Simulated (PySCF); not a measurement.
**C$_{3}$H$_{8}$BFSi$_{2}$ (SMILES F[SiH2]BC1=C[SiH2]C1): density, localisation and related maps**

```xyz
15

F     2.0672   -0.3272    1.9169
Si    2.6073   -0.4385    0.3832
B     1.1905   -0.1261   -0.9258
C    -0.2756    0.0619   -0.5288
C    -1.2145    0.8516   -1.1095
Si   -2.5289    0.5655    0.2170
C    -0.9883   -0.4752    0.7061
H     3.7180    0.5206    0.4219
H     3.1951   -1.7852    0.3897
H     1.4581   -0.0503   -2.0688
H    -1.0840    1.4379   -2.0069
H    -2.8397    1.6964    1.0900
H    -3.7381   -0.1476   -0.1942
H    -1.0906   -1.5596    0.6874
H    -0.4808   -0.2161    1.6329
```

Geometry: GFN2-xTB.

The calculation used PySCF, CAM-B3LYP/def2-SVPD, SCF density, gas phase.

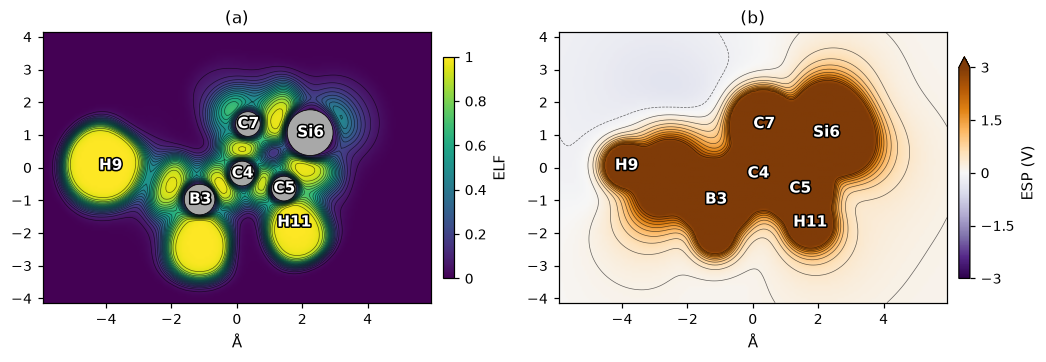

Figure 1. (a) ELF; (b) electrostatic potential on the plane of atoms C5, C4 and C7. Grey discs cover the atomic cores in the ELF map.

Question: What does the map show?

Answer: Atoms in the plane: B, C, Si and H.
C–C (1.36 Å): the ELF peaks at about 0.95 between the atoms (a covalent bond).
C–B (1.53 Å): the ELF peaks at about 1 between the atoms; a covalent bond.
C–Si (1.89 Å): the ELF peaks at about 0.95 between the atoms, as expected for localised, covalent bonding.
C–H (1.08 Å): the ELF climbs to about 1 towards the hydrogen, as it does in any bond to H; a covalent bond by its length.
C–C (1.52 Å): the ELF peaks at about 0.95 between the atoms (a covalent bond).
In this plane, outside the dense part of the molecule, the potential is most negative (−0.4 V) near F1, which lies off the plane.

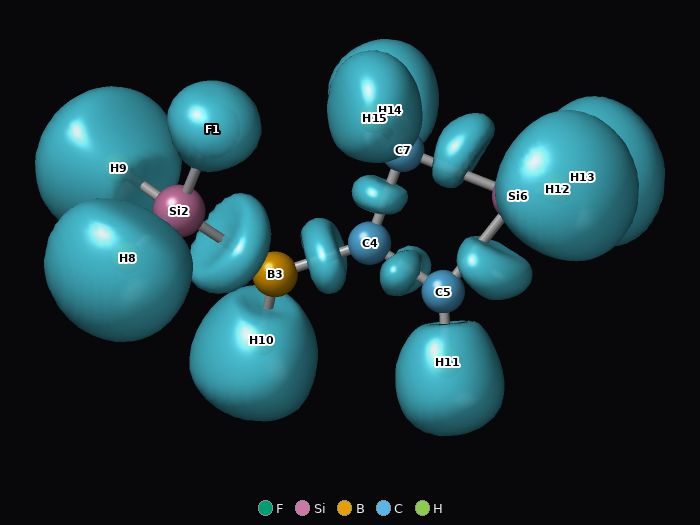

Figure 2. Isosurface of the electron localisation function at 0.8 (cyan), seen at a tilt. Only the valence region is drawn (cores and ρ < 0.01 e/Å³ removed).

Question: What do the ELF domains correspond to?

Answer: The ELF exceeds this value in one region between bonded B–C atoms (shared pairs), one region between bonded B–Si atoms (shared pairs), two regions between bonded C–C atoms (shared pairs), two regions between bonded C–Si atoms (shared pairs), eight regions around hydrogen nuclei and one region wrapped around F (its lone pairs, merged into a ring or cap).

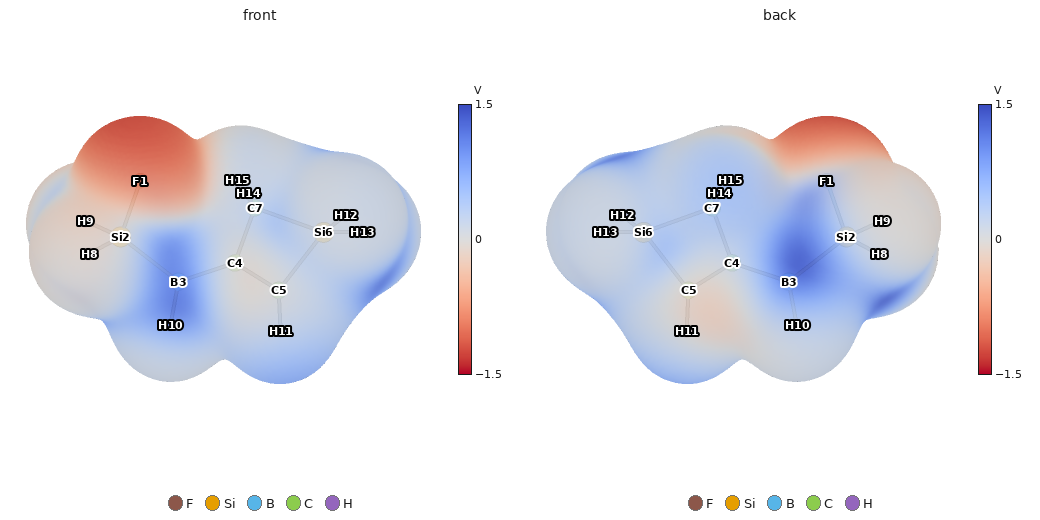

Figure 3. The electrostatic potential painted on the density surface at 0.001 e/bohr³, seen from the front and from behind; the colour scale runs from red (negative) to blue (positive).

Question: Where is the surface potential most negative and most positive?

Answer: The most negative region (about −1.2 V) lies over F1, the most positive (about +1.2 V) over Si2 and B3.

Timing: the TDDFT CAM-B3LYP/def2-SVPD run behind this (15 atoms in its input) needed 2.7 min of wall time on one thread of Intel Xeon at 2.5 GHz, with a peak memory of 0.98 GiB. The host was shared with other jobs, which can slow a run.
